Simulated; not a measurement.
# I(V) of Co(0001) / 4.5 Å vacuum / Co(0001)

How does the current of Co(0001) / 4.5 Å vacuum / Co(0001) depend on the alignment of the two magnets?

Method: plane-wave DFT, PBE, PAW files, collinear spin; density and current solved under bias between two reservoirs (Landauer), atoms on ideal sites.

## (1) The starting structure

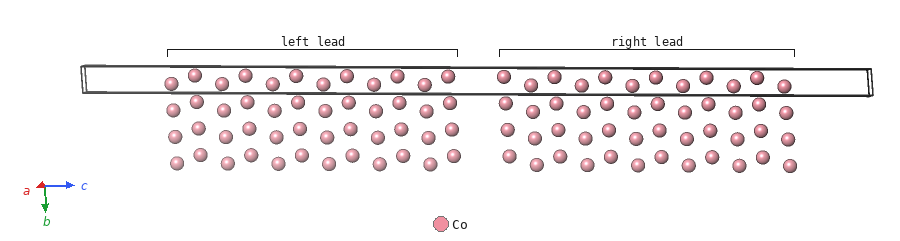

Start, viewed from the side, with the c axis across the page; cobalt pink. 1×4×1 cells are drawn.

The cell holds 24 atoms: 24 Co. Its edges and angles: a = 2.505 Å, b = 2.505 Å, c = 63.482 Å, α = 90.0°, β = 90.0°, γ = 120.0°. It derives from Co. Regions: left lead, 12 atoms (12 Co); right lead, 12 atoms (12 Co). Vacuum lies along c.

## (2) Parallel moments

The density is solved on a 9×9 mesh with one point along the slab's normal, since vacuum closes the cell; the transmission takes a finer 24×24 mesh, because tunnelling weighs small parts of the zone. The current is taken at 300 K, and the energy step of 0.036 eV resolves that Fermi function; the density is filled with the wider smearing of 0.1 eV, which the coarser mesh needs. The outer part of each lead acts as a reservoir.

input.yaml

```yaml
crystal:
  lattice:
    - [2.5054, 0.0, 0.0]
    - [-1.2527, 2.1697400466, 0.0]
    - [0.0, 0.0, 63.4823]
  atoms:
    - { symbol: Co, position: [0.3333333333, 0.6666666667, 0.1102669563], spin: 2.0 }
    - { symbol: Co, position: [0.6666666667, 0.3333333333, 0.1424751466], spin: 2.0 }
    - { symbol: Co, position: [0.3333333333, 0.6666666667, 0.1746833369], spin: 2.0 }
    - { symbol: Co, position: [0.6666666667, 0.3333333333, 0.2068915272], spin: 2.0 }
    - { symbol: Co, position: [0.3333333333, 0.6666666667, 0.2390997176], spin: 2.0 }
    - { symbol: Co, position: [0.6666666667, 0.3333333333, 0.2713079079], spin: 2.0 }
    - { symbol: Co, position: [0.3333333333, 0.6666666667, 0.3035160982], spin: 2.0 }
    - { symbol: Co, position: [0.6666666667, 0.3333333333, 0.3357242885], spin: 2.0 }
    - { symbol: Co, position: [0.3333333333, 0.6666666667, 0.3679324788], spin: 2.0 }
    - { symbol: Co, position: [0.6666666667, 0.3333333333, 0.4001406691], spin: 2.0 }
    - { symbol: Co, position: [0.3333333333, 0.6666666667, 0.4323488594], spin: 2.0 }
    - { symbol: Co, position: [0.6666666667, 0.3333333333, 0.4645570498], spin: 2.0 }
    - { symbol: Co, position: [0.6666666667, 0.3333333333, 0.5354429502], spin: 2.0 }
    - { symbol: Co, position: [0.3333333333, 0.6666666667, 0.5676511406], spin: 2.0 }
    - { symbol: Co, position: [0.6666666667, 0.3333333333, 0.5998593309], spin: 2.0 }
    - { symbol: Co, position: [0.3333333333, 0.6666666667, 0.6320675212], spin: 2.0 }
    - { symbol: Co, position: [0.6666666667, 0.3333333333, 0.6642757115], spin: 2.0 }
    - { symbol: Co, position: [0.3333333333, 0.6666666667, 0.6964839018], spin: 2.0 }
    - { symbol: Co, position: [0.6666666667, 0.3333333333, 0.7286920921], spin: 2.0 }
    - { symbol: Co, position: [0.3333333333, 0.6666666667, 0.7609002824], spin: 2.0 }
    - { symbol: Co, position: [0.6666666667, 0.3333333333, 0.7931084728], spin: 2.0 }
    - { symbol: Co, position: [0.3333333333, 0.6666666667, 0.8253166631], spin: 2.0 }
    - { symbol: Co, position: [0.6666666667, 0.3333333333, 0.8575248534], spin: 2.0 }
    - { symbol: Co, position: [0.3333333333, 0.6666666667, 0.8897330437], spin: 2.0 }
magnetization:
  spin_polarized: true
kpoints:
  mp_grid: { grid: [9, 9, 1] }
hamiltonian:
  xc: pbe
scf:
  occupations: { method: fermi_dirac, width: 0.1 }
  max_iter: 80
output:
  current_voltage:
    leads: [[5, 7], [17, 19]]
    bias: [0.2, 0.5, 1.0]
    kmesh: [24, 24]
    de: 0.036
    electrode_ends: [11, 12]
  write_potential: true
  write_density: true
  volumetric_format: npy
```

The run is started by

```
$ dft run input.yaml --threads 4 --pin off --max-ram 15360MiB --backend cpu --events-out ev --progress --plain --runs-dir out
```

Numbers of over 12 decimals in the logs are rounded to 6 here.

The log of the run:

```text
Engine: dft, aarch64-unknown-linux-gnu
Pseudopotentials: kind: paw
Pseudopotential: Co, paw, valence charge 17, recommended cutoff 420 eV (normal), Co.paw
Functional definition: PBE
  parameter kappa = 0.804
  parameter beta = 0.066725
  exchange = pbe_x(kappa = kappa, mu = beta*pi^2/3)
  correlation = pbe_c(beta = beta)
Crystal: 24 atoms, lattice volume = 345.094 Å³
Basis set: ecut = 420 eV, 6723 PW (Γ)
Bands: 274, of which v1, the nominal top of the filled ones, is band 204 counted from 1 (203 counted from 0)
Symmetry: 12 space group operations
Space group: P-6m2 (ITA 187), of the structure as read, at distance tolerance 7.0e-5 Å
Magnetic group: BNS 187.209 (UNI 1439), of the structure as read, at distance tolerance 7.0e-5 Å
k-points: 12 of 81 (time reversal used)
Non-local potential: Co, projectors of the file, l = 0: 3, l = 1: 2, l = 2: 3, l = 3: 1
PAW form: soft (Blöchl's): semilocal exchange-correlation on the pseudo side does not see the compensation charge
PAW one-centre angular grid: Co, 590 points (default); XC on 64 Gauss nodes
Initial density: superposition of atomic densities (neutral atoms: chi_scale 0, normalization atom)
Starting moments: Σ|m| = 48 μB on 24 of 24 sites
Initial wavefunctions: pseudopotential atomic-orbital guess
Functional: x = pbe(κ = 0.804, μ = 0.219515), c = pbe(β = 0.066725)
SCF iter   1: F=—  HF=-123016.740382 eV  |F-HF|=—  |Δ(HF+E_count)|=         —  Δρ=6.64e-2 (↑4.06e-2 ↓6.64e-2)  dr2=4.99e1  dr2_m=1.48e0  M=42.776 μB ∫|m|=44.433 μB  β_m=0.30  ethr=3.10e-3  ⟨swp⟩=6.3  Hψ=25067  notcnv=0  defer=565
Mixer restart at iter 1: flushing history
preconditioner: auto → LDOS  [metal: Δε(μ)=0.006 eV  Ē_g=8.278 eV  σ=0.100 eV  W_gap=0.01  n_scr=56 (ndim 8)  ℏωp=29.4 eV  f_vac=0.202  D(μ)=26.16/eV (n_scr^D=356)]
spin=Collinear: LDOS preconditioning applied to the charge; magnetization (m = ρ↑ − ρ↓) channel mixes plain (no charge-response kernel on spin).
SCF iter   2: F=—  HF=-123009.606772 eV  |F-HF|=—  |Δ(HF+E_count)|=    7.13e0  Δρ=2.05e-2 (↑2.05e-2 ↓1.68e-2)  dr2=1.77e0  dr2_m=9.07e-1  M=42.751 μB ∫|m|=44.974 μB  β_m=0.31  ethr=3.10e-3  ⟨swp⟩=2.3  Hψ=10773  notcnv=0  defer=774
SCF iter   3: F=—  HF=-123016.351169 eV  |F-HF|=—  |Δ(HF+E_count)|=    6.74e0  Δρ=1.04e-2 (↑1.04e-2 ↓9.13e-3)  dr2=3.36e-1  dr2_m=2.45e-1  M=41.689 μB ∫|m|=44.328 μB  β_m=0.43  ethr=4.35e-4  ⟨swp⟩=2.6  Hψ=10359  notcnv=0  defer=774
SCF iter   4: F=—  HF=-123022.668469 eV  |F-HF|=—  |Δ(HF+E_count)|=    6.32e0  Δρ=7.71e-3 (↑5.25e-3 ↓7.71e-3)  dr2=2.11e-1  dr2_m=9.87e-2  M=40.046 μB ∫|m|=43.443 μB  β_m=0.71  ethr=8.24e-5  ⟨swp⟩=2.5  Hψ=12670  notcnv=0  defer=774
SCF iter   5: F=—  HF=-123024.633446 eV  |F-HF|=—  |Δ(HF+E_count)|=    1.96e0  Δρ=7.12e-3 (↑4.52e-3 ↓7.12e-3)  dr2=2.89e-1  dr2_m=4.56e-2  M=38.995 μB ∫|m|=42.926 μB  β_m=0.86  ethr=5.17e-5  ⟨swp⟩=2.2  Hψ=12821  notcnv=0  defer=776
SCF iter   6: F=—  HF=-123024.935439 eV  |F-HF|=—  |Δ(HF+E_count)|=   3.02e-1  Δρ=3.53e-3 (↑3.53e-3 ↓1.77e-3)  dr2=7.67e-2  dr2_m=6.16e-3  M=38.595 μB ∫|m|=42.757 μB  β_m=0.83  ethr=5.17e-5  ⟨swp⟩=2.2  Hψ=12656  notcnv=0  defer=792
SCF iter   7: F=—  HF=-123024.933768 eV  |F-HF|=—  |Δ(HF+E_count)|=   1.67e-3  Δρ=1.36e-3 (↑1.36e-3 ↓8.79e-4)  dr2=1.87e-2  dr2_m=9.92e-4  M=38.486 μB ∫|m|=42.704 μB  β_m=0.63  ethr=1.88e-5  ⟨swp⟩=2.1  Hψ=10151  notcnv=0  defer=792
SCF iter   8: F=—  HF=-123024.930354 eV  |F-HF|=—  |Δ(HF+E_count)|=   3.41e-3  Δρ=3.98e-4 (↑3.98e-4 ↓2.40e-4)  dr2=1.60e-3  dr2_m=1.50e-4  M=38.463 μB ∫|m|=42.697 μB  β_m=0.61  ethr=4.59e-6  ⟨swp⟩=2.0  Hψ=8832  notcnv=0  defer=791
SCF iter   9: F=—  HF=-123024.930080 eV  |F-HF|=—  |Δ(HF+E_count)|=   2.74e-4  Δρ=1.67e-4 (↑1.67e-4 ↓8.33e-5)  dr2=1.22e-4  dr2_m=2.46e-5  M=38.455 μB ∫|m|=42.695 μB  β_m=0.66  ethr=3.91e-7  ⟨swp⟩=2.1  Hψ=9289  notcnv=0  defer=791
SCF iter  10: F=—  HF=-123024.930100 eV  |F-HF|=—  |Δ(HF+E_count)|=   1.99e-5  Δρ=7.42e-5 (↑7.42e-5 ↓5.81e-5)  dr2=1.07e-4  dr2_m=5.99e-6  M=38.457 μB ∫|m|=42.694 μB  β_m=0.64  ethr=3.00e-8  ⟨swp⟩=2.8  Hψ=11742  notcnv=0  defer=791
SCF iter  11: F=—  HF=-123024.930097 eV  |F-HF|=—  |Δ(HF+E_count)|=   3.45e-6  Δρ=4.83e-5 (↑4.83e-5 ↓3.30e-5)  dr2=1.85e-5  dr2_m=5.67e-7  M=38.455 μB ∫|m|=42.693 μB  β_m=0.56  ethr=2.62e-8  ⟨swp⟩=1.6  Hψ=7679  notcnv=0  defer=791
SCF iter  12: F=—  HF=-123024.930095 eV  |F-HF|=—  |Δ(HF+E_count)|=   1.48e-6  Δρ=1.25e-5 (↑1.04e-5 ↓1.25e-5)  dr2=9.34e-7  dr2_m=1.15e-7  M=38.457 μB ∫|m|=42.693 μB  β_m=0.53  ethr=4.55e-9  ⟨swp⟩=2.2  Hψ=9900  notcnv=0  defer=791
SCF iter  13: F=—  HF=-123024.930096 eV  |F-HF|=—  |Δ(HF+E_count)|=   4.98e-8  Δρ=5.37e-6 (↑5.37e-6 ↓4.95e-6)  dr2=3.35e-7  dr2_m=4.19e-8  M=38.456 μB ∫|m|=42.693 μB  β_m=0.56  ethr=2.29e-10  ⟨swp⟩=2.9  Hψ=12860  notcnv=0  defer=791
SCF iter  14: F=—  HF=-123024.930096 eV  |F-HF|=—  |Δ(HF+E_count)|=   1.05e-7  Δρ=3.06e-6 (↑3.06e-6 ↓3.04e-6)  dr2=4.60e-8  dr2_m=2.11e-8  M=38.456 μB ∫|m|=42.693 μB  β_m=0.73  ethr=8.20e-11  ⟨swp⟩=2.2  Hψ=9193  notcnv=0  defer=791
SCF iter  15: F=-123024.930096 eV  HF=-123024.930096 eV  |F-HF|=9.06e-8  |Δ(HF+E_count)|=   5.21e-8  Δρ=3.88e-6 (↑2.58e-6 ↓3.88e-6)  dr2=9.72e-8  dr2_m=5.21e-9  M=38.456 μB ∫|m|=42.693 μB  ethr=1.13e-11  ⟨swp⟩=12.2  Hψ=38302  notcnv=0
SCF 1 converged in 15 iterations: F = -123024.930096 eV  dr2 = 9.72e-8
  greatest PAW one-centre occupation: 1.001 electrons in one spin orbital (limit 2), on the Co atom at site 12 (counted from 0), in its partial waves of l = 1
bias +0 V, iteration  1: dr2 1.02e-1 eV, mean Fermi level 12.9956 eV
bias +0 V, iteration  2: dr2 4.12e-2 eV, mean Fermi level 12.9963 eV
bias +0 V, iteration  3: dr2 6.97e-3 eV, mean Fermi level 12.9956 eV
bias +0 V, iteration  4: dr2 1.96e-3 eV, mean Fermi level 13.0011 eV
bias +0 V, iteration  5: dr2 5.62e-4 eV, mean Fermi level 12.9968 eV
bias +0 V, iteration  6: dr2 6.30e-5 eV, mean Fermi level 12.9965 eV
bias +0 V, iteration  7: dr2 1.28e-5 eV, mean Fermi level 12.9966 eV
bias +0 V, iteration  8: dr2 4.26e-6 eV, mean Fermi level 12.9971 eV
bias +0 V, iteration  9: dr2 1.46e-6 eV, mean Fermi level 12.9971 eV
bias +0 V, iteration 10: dr2 2.44e-6 eV, mean Fermi level 12.9971 eV
bias +0 V, iteration 11: dr2 1.13e-6 eV, mean Fermi level 12.9971 eV
bias +0 V, iteration 12: dr2 2.57e-7 eV, mean Fermi level 12.9971 eV
bias +0 V, iteration 13: dr2 2.48e-8 eV, mean Fermi level 12.9971 eV
bias +0.2 V, iteration  1: dr2 1.49e2 eV, mean Fermi level 12.9960 eV
bias +0.2 V, iteration  2: dr2 4.79e1 eV, mean Fermi level 12.9987 eV
bias +0.2 V, iteration  3: dr2 2.02e-1 eV, mean Fermi level 12.9969 eV
bias +0.2 V, iteration  4: dr2 5.40e-2 eV, mean Fermi level 12.9964 eV
bias +0.2 V, iteration  5: dr2 4.85e-2 eV, mean Fermi level 13.0004 eV
bias +0.2 V, iteration  6: dr2 2.09e-2 eV, mean Fermi level 12.9976 eV
bias +0.2 V, iteration  7: dr2 6.05e-3 eV, mean Fermi level 12.9988 eV
bias +0.2 V, iteration  8: dr2 7.42e-3 eV, mean Fermi level 12.9974 eV
bias +0.2 V, iteration  9: dr2 3.91e-5 eV, mean Fermi level 12.9980 eV
bias +0.2 V, iteration 10: dr2 3.15e-4 eV, mean Fermi level 12.9975 eV
bias +0.2 V, iteration 11: dr2 1.51e-4 eV, mean Fermi level 12.9975 eV
bias +0.2 V, iteration 12: dr2 2.75e-5 eV, mean Fermi level 12.9975 eV
bias +0.2 V, iteration 13: dr2 8.71e-6 eV, mean Fermi level 12.9975 eV
bias +0.2 V, iteration 14: dr2 1.40e-5 eV, mean Fermi level 12.9975 eV
bias +0.2 V, iteration 15: dr2 2.54e-6 eV, mean Fermi level 12.9975 eV
bias +0.2 V, iteration 16: dr2 6.45e-7 eV, mean Fermi level 12.9975 eV
bias +0.2 V, iteration 17: dr2 1.75e-7 eV, mean Fermi level 12.9975 eV
bias +0.2 V, iteration 18: dr2 5.75e-8 eV, mean Fermi level 12.9975 eV
bias +0.5 V, iteration  1: dr2 4.35e1 eV, mean Fermi level 12.9980 eV
bias +0.5 V, iteration  2: dr2 1.05e1 eV, mean Fermi level 13.0006 eV
bias +0.5 V, iteration  3: dr2 3.61e-2 eV, mean Fermi level 12.9991 eV
bias +0.5 V, iteration  4: dr2 1.84e-2 eV, mean Fermi level 13.0002 eV
bias +0.5 V, iteration  5: dr2 1.33e-2 eV, mean Fermi level 13.0003 eV
bias +0.5 V, iteration  6: dr2 2.53e-3 eV, mean Fermi level 12.9988 eV
bias +0.5 V, iteration  7: dr2 4.89e-4 eV, mean Fermi level 13.0000 eV
bias +0.5 V, iteration  8: dr2 5.08e-4 eV, mean Fermi level 12.9987 eV
bias +0.5 V, iteration  9: dr2 4.45e-5 eV, mean Fermi level 12.9995 eV
[...]
bias +1 V, iteration  4: dr2 7.30e-3 eV, mean Fermi level 13.0009 eV
bias +1 V, iteration  5: dr2 8.52e-4 eV, mean Fermi level 13.0006 eV
bias +1 V, iteration  6: dr2 1.48e-4 eV, mean Fermi level 13.0006 eV
bias +1 V, iteration  7: dr2 3.46e-4 eV, mean Fermi level 13.0006 eV
bias +1 V, iteration  8: dr2 2.23e-5 eV, mean Fermi level 13.0005 eV
bias +1 V, iteration  9: dr2 3.50e-5 eV, mean Fermi level 13.0006 eV
bias +1 V, iteration 10: dr2 7.55e-6 eV, mean Fermi level 13.0005 eV
bias +1 V, iteration 11: dr2 4.87e-7 eV, mean Fermi level 13.0006 eV
bias +1 V, iteration 12: dr2 1.58e-7 eV, mean Fermi level 13.0005 eV
bias +1 V, iteration 13: dr2 1.09e-7 eV, mean Fermi level 13.0006 eV
bias +1 V, iteration 14: dr2 1.53e-7 eV, mean Fermi level 13.0006 eV
bias +1 V, iteration 15: dr2 9.99e-8 eV, mean Fermi level 13.0006 eV
transmission: 444 of 4392 steps passed
transmission: 879 of 4392 steps passed
[...]
transmission: 4636 of 4636 steps passed
WARN: The output density's exchange-correlation potential varies sharply where the density is thin. Do not read a vacuum level from v_tot or v_xc, or from such a field of the output density. On a cell that repeats whose density bears no net charge and no dipole along the vacuum's axis use v_es (v_loc + v_h of the components); under efield.dipole_correction with no amplitude use v_es + v_field, which holds any externa [...]
SCF converged after 15 iterations
Magnetization: 38.4563 μB (223.2281 up, 184.7719 down)
Absolute magnetization: 42.7072 μB (∫|ρ↑−ρ↓|, with the PAW one-centre terms)
Spin contamination: 0.7609 ħ² per cell (⟨S²⟩ above its minimum at these occupations)
Per-site moments (μB) at R_I (Å): [(1.771771, 1.033141), (1.689686, 1.033141), (1.651867, 1.033141), (1.657511, 1.033141), (1.656957, 1.033141), (1.654182, 1.033141), (1.654985, 1.033141), (1.657645, 1.033141), (1.657050, 1.033141), (1.650008, 1.033141), (1.688484, 1.033141), (1.772870, 1.033141), (1.772870, 1.033141), (1.688484, 1.033141), (1.650008, 1.033141), (1.657050, 1.033141), (1.657645, 1.033141), (1.654985, 1.033141), (1.654182, 1.033141), (1.656957, 1.033141), (1.657511, 1.033141), (1.651867, 1.033141), (1.689686, 1.033141), (1.771771, 1.033141)]
Free energy (F): -123024.930096 eV
Harris-Foulkes:  -123024.930096 eV  (|F-HF|=9.06e-8)
Internal energy: -123024.116630 eV  (E = F + TS)
E sigma→0 (E₀):  -123024.523363 eV
Entropy (-TS):   -0.813466 eV (-33.894 meV/atom)
Fermi energy:    12.993393 eV
--- Per-component energies (eV) ---
  E_band       = -8166.272882
  E_kinetic    = 10862.529591
  E_local      = -945662.400512  (includes V_loc(G=0)·N_el)
  E_nonlocal   = 10911.737274
  E_hartree    = 466181.387829
  E_xc         = -3803.173596
  E_vxc        = -4906.695650  (∫ρ·V_xc dr)
  E_paw        = -36369.481894  (= ΣΔE_a)
  E_vpaw       = -11734.305600  (= ΣTr[D̂ρ^β])
  E_aug_tail   = 0.001947  (compensation charges beyond the density's cutoff)
  E_ewald      = 374855.282730
  E_smearing   = -0.813466  (= −TS)
  E_closure    = -0.000000  (closes the sum)
  Σ components = -123024.930096   (vs F -123024.930096, Δ=0.00e0)
--- Band table (eV; the first three rows and the last of 24) ---
  k-point 0 ↑: bands = [... 200 lower, 11.4563, 11.4565, 11.4565, 11.4593, 11.6071, 11.6071, 11.6072, 11.6072, ... 66 higher]
  k-point 1 ↑: bands = [... 200 lower, 11.2590, 11.2591, 11.2949, 11.3525, 11.4065, 11.4129, 11.4130, 11.4707, ... 66 higher]
  k-point 2 ↑: bands = [... 200 lower, 11.3605, 11.3605, 11.3992, 11.3994, 11.4734, 11.4735, 11.4910, 11.5225, ... 66 higher]
  k-point 11 ↓: bands = [... 200 lower, 13.8862, 13.8869, 13.9335, 13.9337, 13.9340, 13.9348, 13.9411, 13.9415, ... 66 higher]
--- Current–voltage curve ---
  leads      : [5, 7] from 7.00 to 29.49 and [17, 19] from 33.99 to 56.48 Å, reservoirs outside 21.31 and 42.17
  electrodes : end at 29.49 and 33.99 Å
  density    : 290 bands, filled at a thermal energy of 1.000e-1 eV; current at 300 K
  bias (V)   current (A)   every other point   every other energy   edges, levels   drop (V)   electrons moved   misfit (meV)   iterations
        +0      0.0000e0            0.0000e0             0.0000e0        0.0000e0     +0.000            0.00e0           47.2   13
      +0.2     1.6564e-6           1.6611e-6            1.6659e-6       3.0831e-8     +0.178           1.90e-3           52.6   18
      +0.5     3.5618e-6           3.6541e-6            3.5612e-6       2.4813e-8     +0.465           4.92e-3           59.6   15
        +1     6.5975e-6           6.7684e-6            6.5941e-6       1.6638e-7     +0.934           9.93e-3           71.9   15
  At 0 V the conductance is 1.0658e-5 S, 1.9606e14 S/m².
```

Run time: 28 min. Hardware: 4 threads of Arm Neoverse V2, shared host; peak memory 3.6 GiB; 1.7 h of CPU time.

This step gave:

* free energy: -123024.9301 eV
* energy at zero smearing: -123024.5234 eV
* Fermi energy: 12.99 eV
* magnetization: 38.46 μB
* absolute magnetization: 42.71 μB
* conductance at 0 V: 1.96e14 S/m²
* conductance at 0 V per cell: 0.1376 G₀
* current at 0.2 V: 1.66e-6 A
* voltage drop at 0.2 V: 0.1784 V
* current at 0.5 V: 3.56e-6 A
* voltage drop at 0.5 V: 0.4651 V
* current at 1 V: 6.60e-6 A
* voltage drop at 1 V: 0.9342 V
* cell area: 5.436 Å²
* I/V at the lowest positive bias, per cell: 0.1069 G₀

Cell area 5.436 Å². The current through one cell by bias:

| bias (V) | I (μA) | current ampere up (μA) | current_ampere down (μA) |
| --- | --- | --- | --- |
| 0.000 | 0 | 0 | 0 |
| 0.200 | 1.66 | 0.776 | 0.881 |
| 0.500 | 3.56 | 1.89 | 1.67 |
| 1.000 | 6.60 | 3.49 | 3.11 |

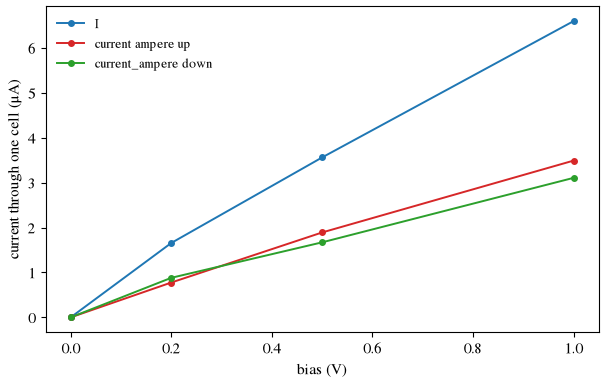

Current through one cell against bias.

Curves for up to five of the biases; the window between the two Fermi levels is ±V/2. Table of transmission per spin, zone mean, spin up by energy, zero at the mean Fermi level; read off at these points:

| energy (eV) | 0 V | 0.2 V | 0.5 V | 1 V |
| --- | --- | --- | --- | --- |
| -0.75 | - | - | - | 0.0672 |
| -0.50 | - | - | 0.0721 | 0.0698 |
| -0.25 | 0.0891 | 0.0890 | 0.0876 | 0.0765 |
| 0.00 | 0.103 | 0.102 | 0.0946 | 0.0909 |
| 0.25 | 0.112 | 0.111 | 0.113 | 0.103 |
| 0.50 | - | - | 0.119 | 0.112 |
| 0.75 | - | - | - | 0.130 |

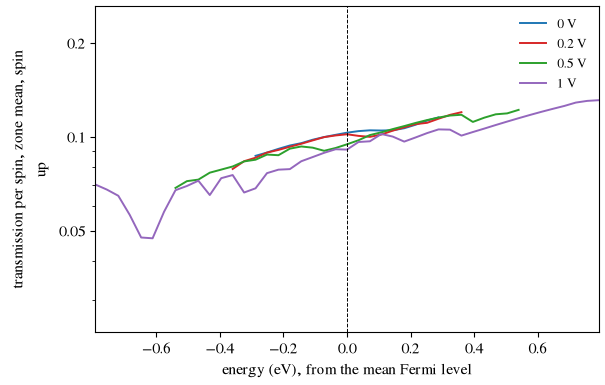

Transmission per spin, zone mean, spin up, plotted against energy.

Curves for up to five of the biases; the window between the two Fermi levels is ±V/2. Transmission per spin, zone mean, spin down against energy, zero at the mean Fermi level; read off at these points:

| energy (eV) | 0 V | 0.2 V | 0.5 V | 1 V |
| --- | --- | --- | --- | --- |
| -0.792 | - | - | - | 0.0534 |
| -0.648 | - | - | - | 0.0839 |
| -0.504 | - | - | 0.0525 | 0.0996 |
| -0.360 | - | 0.0400 | 0.0598 | 0.0862 |
| -0.216 | 0.164 | 0.0521 | 0.0565 | 0.0778 |
| -0.108 | 0.221 | 0.135 | 0.0391 | 0.0425 |
| -0.072 | 0.138 | 0.130 | 0.0485 | 0.0458 |
| 0.000 | 0.180 | 0.102 | 0.0986 | 0.0540 |
| 0.036 | 0.183 | 0.0984 | 0.109 | 0.0742 |
| 0.072 | 0.154 | 0.123 | 0.107 | 0.0593 |
| 0.108 | 0.169 | 0.113 | 0.116 | 0.0515 |
| 0.180 | 0.146 | 0.107 | 0.117 | 0.0893 |
| 0.216 | 0.134 | 0.0901 | 0.116 | 0.0918 |
| 0.252 | 0.151 | 0.100 | 0.115 | 0.0878 |
| 0.360 | - | 0.0934 | 0.0797 | 0.110 |
| 0.504 | - | - | 0.0965 | 0.0985 |
| 0.648 | - | - | - | 0.0836 |
| 0.792 | - | - | - | 0.0786 |

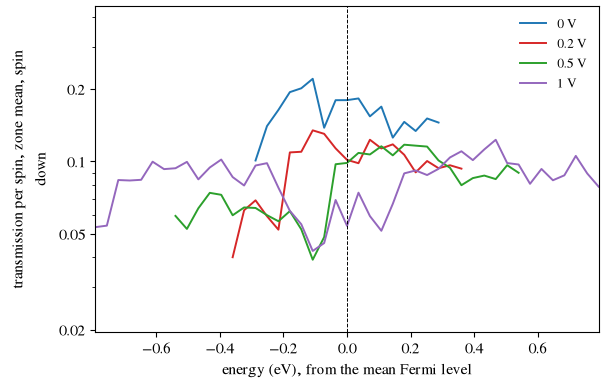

Transmission per spin, zone mean, spin down, plotted against energy.

(Part 1 of 3 ends here.)

[Logs are printed without paths, hosts, clocks, repeated set-up lines and the standing remarks that a program may print on its own settings, such as how far it seeks lower states.]

[Hosts, paths, dates, database ids (printed as entryN), source tags and the programs' standing remarks are cut or masked in the printed files.]
